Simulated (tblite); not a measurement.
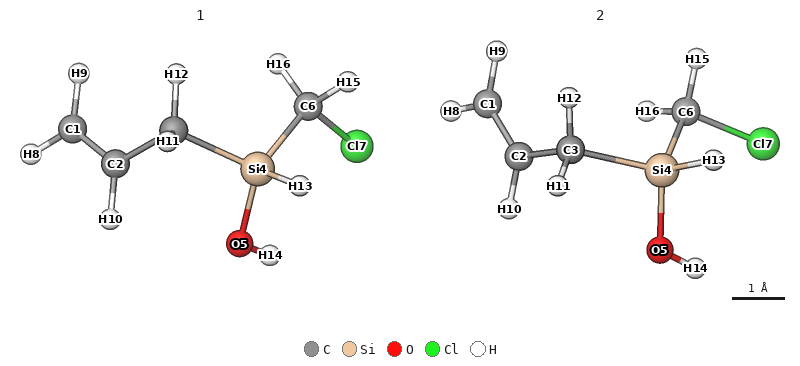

Two geometries of C₄H₉ClOSi, drawn at one scale. One is the start of a relaxation, the other its converged end. Style: ball-and-stick. Shown from a free direction.

Computed with tblite, GFN2-xTB geometry optimisation, gas phase. 

**Which one is relaxed?**

Structure 2 is the relaxed one. H15 moves most after the best rigid fit: 1.31 Å. Largest moves by element: H 1.31 Å, O 0.61 Å, C 0.57 Å, Cl 0.25 Å, Si 0.18 Å. Near-neighbour distances that change, for instance: Si4–C6 1.838 → 1.915 Å, Si4–O5 1.681 → 1.621 Å, C6–H15 1.128 → 1.086 Å, C3–Si4 1.876 → 1.905 Å. Bond angles that change, for instance: O5–Si4–C6 115.2° → 109.5°, Si4–C6–H15 108.6° → 113.7°, Si4–O5–H14 116.1° → 121.1°. Groups turn about C3–Si4 by about 50°, Si4–C6 by about 30°, Si4–O5 by about 20°. Over 150 geometry steps the energy falls by 8.49 kcal/mol.

Timing: the GFN2-xTB geometry optimisation behind this (16 atoms in its input) took 0.75 s (wall time) on one thread of AMD EPYC 9R45, with a peak memory of 0.18 GiB. The host was shared, so the time is rough.
